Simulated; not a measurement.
Nudged elastic band, with input and output: CH$_{8}$AlBGe

CH$_{8}$AlBGe, computed with RKS PBE0/def2-SVP.

It belongs to a series of runs on one base structure; here: band between the two ends. Figures and captions count atoms from 1; the log counts them from 0 in places.

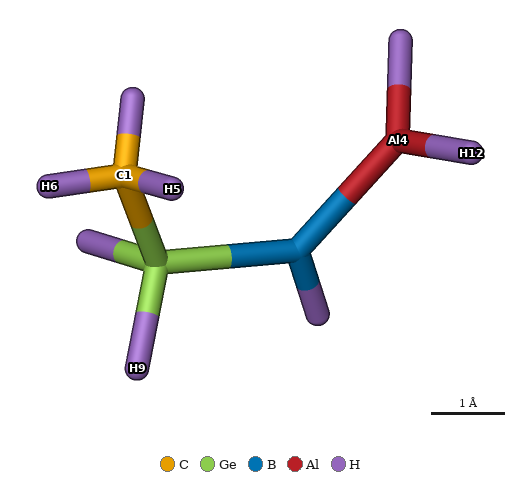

Figure 1. The starting structure (stick view, seen at a tilt; atoms are numbered from 1 in the order of the input). Sticks mark near contacts.

## Summary

| quantity | value |
| --- | --- |
| outcome | converged |
| highest image above the start | 0.209 eV |
| highest image above the end | 0.212 eV |
| hardware | 2 threads of Arm Neoverse V1, 24 GiB of memory available, shared host |
| wall time | 3.8 min (CPU time 7.4 min) |
| peak memory | 0.29 GiB |

## Remarks

Whether the highest image is a saddle point, and of what order, was not checked.

## The input
```yaml
crystal:
  periodic: [false, false, false]
  atoms:
    - { symbol: C, position_ang: [-0.54777, 1.750527, -0.491682] }
    - { symbol: Ge, position_ang: [-0.024828, 0.732294, 1.1024] }
    - { symbol: B, position_ang: [0.590707, -1.212387, 0.762768] }
    - { symbol: Al, position_ang: [0.42382, -2.271926, -1.053214] }
    - { symbol: H, position_ang: [0.297124, 1.834653, -1.191945] }
    - { symbol: H, position_ang: [-0.868839, 2.765984, -0.216559] }
    - { symbol: H, position_ang: [-1.383202, 1.25429, -1.009407] }
    - { symbol: H, position_ang: [-1.245975, 0.650953, 2.055996] }
    - { symbol: H, position_ang: [1.070932, 1.521638, 1.860139] }
    - { symbol: H, position_ang: [1.057964, -1.737936, 1.754127] }
    - { symbol: H, position_ang: [-0.895592, -3.100284, -1.406877] }
    - { symbol: H, position_ang: [1.60256, -2.242908, -2.131645] }
basis:
  gaussian: { orbitals: def2-SVP }
hamiltonian:
  xc: pbe0
neb:
  order_check: false
  images: 5
  f_tol: 0.05
  max_iterations: 60
  final_atoms:
    - { symbol: C, position_ang: [-0.59520527, 2.27166719, -0.12179724] }
    - { symbol: Ge, position_ang: [-0.15385844, 0.55312329, 0.71685638] }
    - { symbol: B, position_ang: [0.73686702, -0.82481137, -0.53992656] }
    - { symbol: Al, position_ang: [0.46998592, -2.91269684, -0.40190518] }
    - { symbol: H, position_ang: [0.29926677, 2.70156293, -0.59541204] }
    - { symbol: H, position_ang: [-0.97269011, 2.9781106, 0.63148136] }
    - { symbol: H, position_ang: [-1.36848372, 2.13720019, -0.89217208] }
    - { symbol: H, position_ang: [-1.4117125, 0.01201311, 1.43957423] }
    - { symbol: H, position_ang: [0.90338102, 0.79935674, 1.82831641] }
    - { symbol: H, position_ang: [1.48217544, -0.32642972, -1.35987916] }
    - { symbol: H, position_ang: [-0.66923194, -3.6400605, -1.25493621] }
    - { symbol: H, position_ang: [1.35640682, -3.80413762, 0.58390109] }
  initial_path:
    images:
      - { positions_ang: [[-0.54777, 1.750527, -0.491682], [-0.024828, 0.732294, 1.1024], [0.590707, -1.212387, 0.762768], [0.42382, -2.271926, -1.053214], [0.297124, 1.834653, -1.191945], [-0.868839, 2.765984, -0.216559], [-1.383202, 1.25429, -1.009407], [-1.245975, 0.650953, 2.055996], [1.070932, 1.521638, 1.860139], [1.057964, -1.737936, 1.754127], [-0.895592, -3.100284, -1.406877], [1.60256, -2.242908, -2.131645]] }
      - { positions_ang: [[-0.52760367, 1.74283886, -0.47239345], [-0.08613034, 0.73979167, 1.12680988], [0.70132253, -1.08627951, 0.75164148], [0.40957402, -2.25300307, -0.91480244], [0.34226583, 1.92508534, -1.09150039], [-0.9694639, 2.73250248, -0.21662154], [-1.26493644, 1.21232177, -1.06731576], [-1.3359732, 0.52847131, 1.95465904], [0.88679914, 1.5738295, 1.99091843], [1.4088082, -1.77334221, 1.09969246], [-0.96975527, -2.7434123, -1.38099056], [1.48199409, -2.65390584, -1.74599615]] }
      - { positions_ang: [[-0.50743734, 1.73515072, -0.4531049], [-0.14743269, 0.74728934, 1.15121976], [0.81193806, -0.96017202, 0.74051496], [0.39532805, -2.23408013, -0.77639088], [0.38740767, 2.01551768, -0.99105578], [-1.07008879, 2.69902095, -0.21668408], [-1.14667088, 1.17035355, -1.12522453], [-1.4259714, 0.40598963, 1.85332207], [0.70266628, 1.626021, 2.12169786], [1.7596524, -1.80874843, 0.44525792], [-1.04391854, -2.3865406, -1.35510412], [1.36142818, -3.06490368, -1.3603473]] }
      - { positions_ang: [[-0.48727102, 1.72746258, -0.43381635], [-0.20873503, 0.75478701, 1.17562964], [0.92255359, -0.83406453, 0.72938845], [0.38108207, -2.2151572, -0.63797931], [0.4325495, 2.10595002, -0.89061117], [-1.17071369, 2.66553943, -0.21674662], [-1.02840532, 1.12838532, -1.18313329], [-1.51596959, 0.28350794, 1.75198511], [0.51853343, 1.6782125, 2.25247729], [2.11049661, -1.84415464, -0.20917662], [-1.11808181, -2.0296689, -1.32921767], [1.24086227, -3.47590152, -0.97469845]] }
      - { positions_ang: [[-0.5232491, 1.90886411, -0.32980998], [-0.19044283, 0.68756577, 1.02270522], [0.86065806, -0.83098014, 0.30628344], [0.41071669, -2.44767041, -0.55928793], [0.38812192, 2.30448766, -0.79221146], [-1.10470583, 2.76972982, 0.06599604], [-1.14176479, 1.46465694, -1.08614622], [-1.48121723, 0.19300967, 1.64784815], [0.64681596, 1.38526058, 2.11109033], [1.90105622, -1.33824633, -0.59274413], [-0.96846519, -2.5664661, -1.30445719], [1.27937712, -3.58531355, -0.45516527]] }
      - { positions_ang: [[-0.55922719, 2.09026565, -0.22580361], [-0.17215064, 0.62034453, 0.8697808], [0.79876254, -0.82789576, -0.11682156], [0.4403513, -2.68018363, -0.48059656], [0.34369435, 2.50302529, -0.69381175], [-1.03869797, 2.87392021, 0.3487387], [-1.25512425, 1.80092857, -0.98915915], [-1.44646487, 0.10251139, 1.54371119], [0.77509849, 1.09230866, 1.96970337], [1.69161583, -0.83233802, -0.97631165], [-0.81884856, -3.1032633, -1.2796967], [1.31789197, -3.69472559, 0.06436791]] }
      - { positions_ang: [[-0.59520527, 2.27166719, -0.12179724], [-0.15385844, 0.55312329, 0.71685638], [0.73686702, -0.82481137, -0.53992656], [0.46998592, -2.91269684, -0.40190518], [0.29926677, 2.70156293, -0.59541204], [-0.97269011, 2.9781106, 0.63148136], [-1.36848372, 2.13720019, -0.89217208], [-1.4117125, 0.01201311, 1.43957423], [0.90338102, 0.79935674, 1.82831641], [1.48217544, -0.32642972, -1.35987916], [-0.66923194, -3.6400605, -1.25493621], [1.35640682, -3.80413762, 0.58390109]] }
```

Run as:
```bash
dft run input.yaml --threads 2 --pin off --max-ram 3072MiB --backend cpu --events-out ev --progress --plain --runs-dir out
```

## Output
```
Engine: dft, aarch64-unknown-linux-gnu
Functional definition: PBE0
  parameter a = 0.25
  parameter kappa = 0.804
  parameter beta = 0.06672455060314922
  exchange = (1 - a)*pbe_x(kappa = kappa, mu = beta*pi^2/3) + a*exact_x
  correlation = pbe_c(beta = beta)
1275 factors; integrals over basis functions are off by at most 3.2e-4 eV
mean field evaluation 1: about -64929.4412 eV, gradient 4.3e1 eV
mean field evaluation 2: about -64928.3440 eV, gradient 4.6e1 eV
mean field evaluation 4: about -64933.8980 eV, gradient 1.1e0 eV
mean field evaluation 8: about -64933.9126 eV, gradient 1.1e-2 eV
mean field -64933.91256108 eV, -2386.2772728328 hartree, gradient 3.8e-5 eV, S^2 0.000000; 0 other end points of the search recorded, 0 dependent functions left out
the calculation of the forces begins
reference -64933.91259730 eV, -2386.2772741639 hartree; 32, 32 occupied and 86, 86 virtual orbitals, 1275 factors
1275 factors; integrals over basis functions are off by at most 4.8e-4 eV
mean field evaluation 16: about -64927.9144 eV, gradient 4.8e1 eV
mean field -64933.91568907 eV, -2386.2773877846 hartree, gradient 1.2e-5 eV, S^2 0.000000; 0 other end points of the search recorded, 0 dependent functions left out
[... from here on the field's lines of each further geometry are left out, up to the last ...]
NEB iter   1: max|band force component| = 4.483e0 eV/Å  barrier→ = 3.6732 eV  barrier← = 3.6763 eV  Δτ_max = 0.2000 Å  (190 SCF iters)
NEB iter   2: max|band force component| = 2.644e0 eV/Å  barrier→ = 2.1312 eV  barrier← = 2.1343 eV  Δτ_max = 0.2000 Å  (148 SCF iters)
NEB iter   3: max|band force component| = 1.563e0 eV/Å  barrier→ = 1.1930 eV  barrier← = 1.1961 eV  Δτ_max = 0.2000 Å  (146 SCF iters)
NEB iter   4: max|band force component| = 1.934e0 eV/Å  barrier→ = 0.7985 eV  barrier← = 0.8016 eV  Δτ_max = 0.1001 Å  (141 SCF iters)
NEB iter   5: max|band force component| = 7.285e-1 eV/Å  barrier→ = 0.5700 eV  barrier← = 0.5732 eV  Δτ_max = 0.1987 Å  (135 SCF iters)
NEB iter   6: max|band force component| = 5.422e-1 eV/Å  barrier→ = 0.3384 eV  barrier← = 0.3416 eV  CI = image 3  Δτ_max = 0.1999 Å  (137 SCF iters)
NEB iter   7: max|band force component| = 4.499e-1 eV/Å  barrier→ = 0.2230 eV  barrier← = 0.2261 eV  CI = image 2  Δτ_max = 0.1962 Å  (137 SCF iters)
NEB iter   8: max|band force component| = 2.888e-1 eV/Å  barrier→ = 0.2186 eV  barrier← = 0.2217 eV  CI = image 2  Δτ_max = 0.2000 Å  (136 SCF iters)
NEB iter   9: max|band force component| = 4.037e-1 eV/Å  barrier→ = 0.2273 eV  barrier← = 0.2304 eV  CI = image 2  Δτ_max = 0.0827 Å  (134 SCF iters)
NEB iter  10: max|band force component| = 1.432e-1 eV/Å  barrier→ = 0.2114 eV  barrier← = 0.2145 eV  CI = image 2  Δτ_max = 0.0816 Å  (132 SCF iters)
NEB iter  11: max|band force component| = 5.828e-2 eV/Å  barrier→ = 0.2096 eV  barrier← = 0.2127 eV  CI = image 2  Δτ_max = 0.0341 Å  (127 SCF iters)
the calculation of the forces begins
reference -64933.90843979 eV, -2386.2771213782 hartree; 32, 32 occupied and 86, 86 virtual orbitals, 1275 factors
1275 factors; integrals over basis functions are off by at most 4.0e-4 eV
mean field -64933.70366748 eV, -2386.2695961346 hartree, gradient 6.5e-5 eV, S^2 0.000000; 1 other end points of the search recorded, 0 dependent functions left out
the calculation of the forces begins
reference -64933.70370319 eV, -2386.2695974471 hartree; 32, 32 occupied and 86, 86 virtual orbitals, 1275 factors
NEB iter  12: max|band force component| = 4.660e-2 eV/Å  barrier→ = 0.2089 eV  barrier← = 0.2120 eV  CI = image 2  Δτ_max = 0.0000 Å  (261 SCF iters)
```

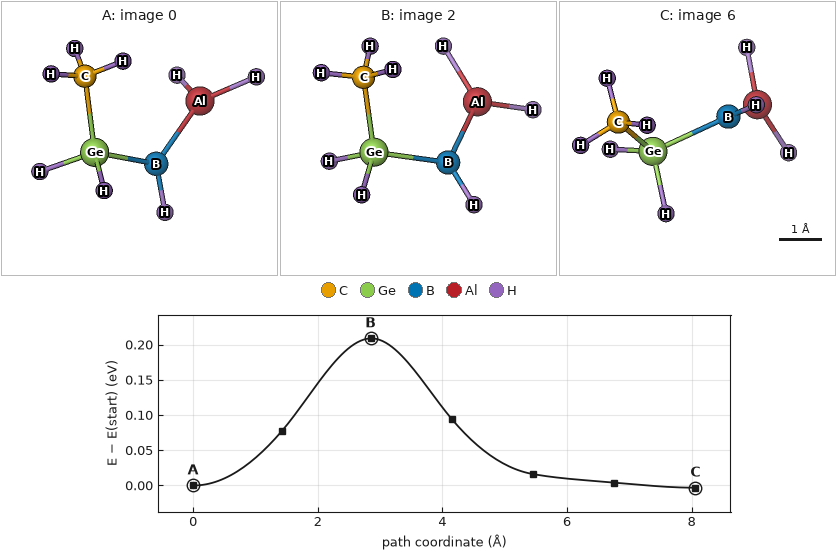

Figure 2. Images of the last band (counted from 0; ball-and-stick, seen at a tilt) above the energy along the path; the line is a cubic interpolation that uses the forces. The highest image is number 2, 0.209 eV above the start and 0.212 eV above the end (the climbing image); the end lies 0.003 eV below the start. The path is 8.06 Å long. The band converged in 12 iterations.

```
Total energy: -64933.70370319 eV, -2386.2695974471 hartree
Atom 0 at    -0.599858     1.754241    -0.460913 Å, force    -0.000973    -0.000933     0.011500 eV/Å
Atom 1 at     0.016788     0.720913     1.093315 Å, force    -0.000824     0.008435     0.010201 eV/Å
Atom 2 at     1.036536    -0.995637     0.582152 Å, force     0.004892    -0.007961    -0.007372 eV/Å
Atom 3 at     0.280964    -2.332040    -0.941372 Å, force     0.009464    -0.010779    -0.008040 eV/Å
Atom 4 at     0.255510     2.179330    -1.005931 Å, force    -0.001131    -0.003798    -0.003226 eV/Å
Atom 5 at    -1.245120     2.581479    -0.132040 Å, force     0.001681    -0.004759    -0.000023 eV/Å
Atom 6 at    -1.171756     1.111606    -1.145872 Å, force    -0.002268    -0.001492    -0.004882 eV/Å
Atom 7 at    -1.245286     0.212427     1.847286 Å, force     0.005375     0.004810     0.002903 eV/Å
Atom 8 at     0.755928     1.671203     2.064279 Å, force     0.002686     0.004822    -0.001612 eV/Å
Atom 9 at     2.043148    -1.273286     1.199520 Å, force    -0.017119     0.006590     0.003425 eV/Å
Atom 10 at    -1.047186    -1.974668    -1.755110 Å, force    -0.000840     0.004696    -0.003450 eV/Å
Atom 11 at     0.997234    -3.710669    -1.311214 Å, force    -0.000943     0.000371     0.000577 eV/Å
Dipole moment:     0.068150     0.090118    -0.042214 e Å
this run last wrote the band of iteration 12 to [file]
```

## The last band as extended XYZ (Å, eV, eV/Å)
```
12
Properties=species:S:1:pos:R:3:forces:R:3 image=0 energy=-64933.91256
C    -0.5478    1.7505   -0.4917   -0.0115  -0.0003  -0.0029
Ge   -0.0248    0.7323    1.1024    0.0111  -0.0005   0.0027
B     0.5907   -1.2124    0.7628   -0.0079   0.0068   0.0181
Al    0.4238   -2.2719   -1.0532    0.0137  -0.0194   0.0032
H     0.2971    1.8347   -1.1919   -0.0085   0.0008   0.0079
H    -0.8688    2.7660   -0.2166    0.0019  -0.0120  -0.0077
H    -1.3832    1.2543   -1.0094    0.0125   0.0108   0.0053
H    -1.2460    0.6510    2.0560    0.0056  -0.0012  -0.0029
H     1.0709    1.5216    1.8601   -0.0032   0.0000  -0.0024
H     1.0580   -1.7379    1.7541   -0.0064   0.0056  -0.0133
H    -0.8956   -3.1003   -1.4069   -0.0090   0.0035  -0.0035
H     1.6026   -2.2429   -2.1316    0.0017   0.0059  -0.0045
12
Properties=species:S:1:pos:R:3:forces:R:3 image=1 energy=-64933.83516
C    -0.5461    1.7974   -0.4822    0.0124  -0.0101  -0.0026
Ge    0.0283    0.7367    1.0643   -0.0049   0.0137  -0.0066
B     0.8427   -1.1126    0.6812   -0.0164  -0.0308   0.0114
Al    0.3528   -2.3131   -1.0034    0.0119   0.0003  -0.0066
H     0.3237    2.1844   -1.0332   -0.0027  -0.0025  -0.0036
H    -1.1552    2.6522   -0.1553    0.0016   0.0075  -0.0038
H    -1.1503    1.1822   -1.1658   -0.0036   0.0085   0.0007
H    -1.2501    0.2952    1.8399    0.0131   0.0149   0.0037
H     0.8352    1.6343    2.0294    0.0180   0.0047  -0.0088
H     1.5051   -1.5663    1.5922   -0.0442  -0.0152   0.0218
H    -1.1728   -2.5248   -1.4283   -0.0146  -0.0447   0.0363
H     1.4636   -3.0207   -1.9048    0.0293   0.0537  -0.0420
12
Properties=species:S:1:pos:R:3:forces:R:3 image=2 energy=-64933.70367
C    -0.5999    1.7542   -0.4609   -0.0010  -0.0009   0.0115
Ge    0.0168    0.7209    1.0933   -0.0008   0.0084   0.0102
B     1.0365   -0.9956    0.5822    0.0049  -0.0080  -0.0074
Al    0.2810   -2.3320   -0.9414    0.0095  -0.0108  -0.0080
H     0.2555    2.1793   -1.0059   -0.0011  -0.0038  -0.0032
H    -1.2451    2.5815   -0.1320    0.0017  -0.0048   0.0000
H    -1.1718    1.1116   -1.1459   -0.0023  -0.0015  -0.0049
H    -1.2453    0.2124    1.8473    0.0054   0.0048   0.0029
H     0.7559    1.6712    2.0643    0.0027   0.0048  -0.0016
H     2.0431   -1.2733    1.1995   -0.0171   0.0066   0.0034
H    -1.0472   -1.9747   -1.7551   -0.0008   0.0047  -0.0034
H     0.9972   -3.7107   -1.3112   -0.0009   0.0004   0.0006
12
Properties=species:S:1:pos:R:3:forces:R:3 image=3 energy=-64933.81844
C    -0.6016    1.7361   -0.4130    0.0008  -0.0046   0.0226
Ge   -0.0219    0.6750    1.1488   -0.0134  -0.0094  -0.0219
B     1.0934   -0.8775    0.3678    0.0269   0.0016   0.0283
Al    0.2429   -2.4161   -0.8283   -0.0157   0.0054  -0.0158
H     0.2630    2.1344   -0.9627    0.0090   0.0007   0.0063
H    -1.2178    2.5802   -0.0725   -0.0070   0.0147   0.0041
H    -1.1980    1.1146   -1.0964    0.0002  -0.0009   0.0022
H    -1.3005    0.1870    1.8711   -0.0056  -0.0123   0.0072
H     0.7313    1.6065    2.1266   -0.0054  -0.0176   0.0077
H     2.2961   -0.7975    0.5121    0.0101   0.0393  -0.0648
H    -0.7580   -2.0317   -2.0150    0.0428   0.0006  -0.0406
H     0.5481   -3.9660   -0.6044   -0.0428  -0.0176   0.0647
12
Properties=species:S:1:pos:R:3:forces:R:3 image=4 energy=-64933.89639
C    -0.6661    1.8846   -0.3338    0.0045  -0.0162   0.0191
Ge    0.0113    0.6369    1.0359    0.0165  -0.0087  -0.0120
B     1.1102   -0.7962    0.0237   -0.0255   0.0052   0.0229
Al    0.2846   -2.6098   -0.6664   -0.0061   0.0161  -0.0239
H     0.1643    2.3126   -0.9128   -0.0022   0.0122   0.0025
H    -1.2156    2.7010    0.1559   -0.0034   0.0071  -0.0040
H    -1.3471    1.3643   -1.0223    0.0013   0.0077  -0.0045
H    -1.2105    0.0650    1.7949    0.0004  -0.0014   0.0002
H     0.8504    1.4334    2.0627   -0.0022  -0.0035  -0.0056
H     2.2458   -0.4507   -0.2299    0.0044  -0.0021  -0.0132
H    -0.6075   -2.6088   -1.9946    0.0115  -0.0130  -0.0003
H     0.4571   -3.9873    0.1207    0.0008  -0.0033   0.0191
12
Properties=species:S:1:pos:R:3:forces:R:3 image=5 energy=-64933.90840
C    -0.6523    2.0998   -0.2372    0.0021   0.0015  -0.0002
Ge   -0.0343    0.6005    0.8758   -0.0009  -0.0030  -0.0010
B     0.9544   -0.8032   -0.2814   -0.0001   0.0028   0.0002
Al    0.3494   -2.8078   -0.5164    0.0005  -0.0012  -0.0017
H     0.1980    2.5670   -0.7539    0.0011   0.0030   0.0007
H    -1.1446    2.8545    0.3926    0.0006   0.0027   0.0025
H    -1.3730    1.7499   -0.9900   -0.0002   0.0020  -0.0004
H    -1.2529    0.0359    1.6457   -0.0022   0.0015   0.0023
H     0.9487    1.1461    1.9422   -0.0028  -0.0015  -0.0012
H     1.9222   -0.3386   -0.8498   -0.0023  -0.0032  -0.0033
H    -0.7120   -3.1959   -1.6473    0.0016  -0.0042  -0.0003
H     0.8735   -3.9633    0.4537    0.0024  -0.0004   0.0025
12
Properties=species:S:1:pos:R:3:forces:R:3 image=6 energy=-64933.91569
C    -0.5952    2.2717   -0.1218    0.0019  -0.0013  -0.0042
Ge   -0.1539    0.5531    0.7169   -0.0019   0.0063   0.0014
B     0.7369   -0.8248   -0.5399    0.0005  -0.0127   0.0038
Al    0.4700   -2.9127   -0.4019    0.0018   0.0038  -0.0009
H     0.2993    2.7016   -0.5954   -0.0055  -0.0018   0.0031
H    -0.9727    2.9781    0.6315   -0.0013   0.0005  -0.0028
H    -1.3685    2.1372   -0.8922    0.0062   0.0011   0.0062
H    -1.4117    0.0120    1.4396    0.0033   0.0017  -0.0016
H     0.9034    0.7994    1.8283   -0.0030  -0.0011  -0.0033
H     1.4822   -0.3264   -1.3599   -0.0015   0.0035  -0.0007
H    -0.6692   -3.6401   -1.2549   -0.0009   0.0000  -0.0003
H     1.3564   -3.8041    0.5839    0.0005   0.0001  -0.0008
```
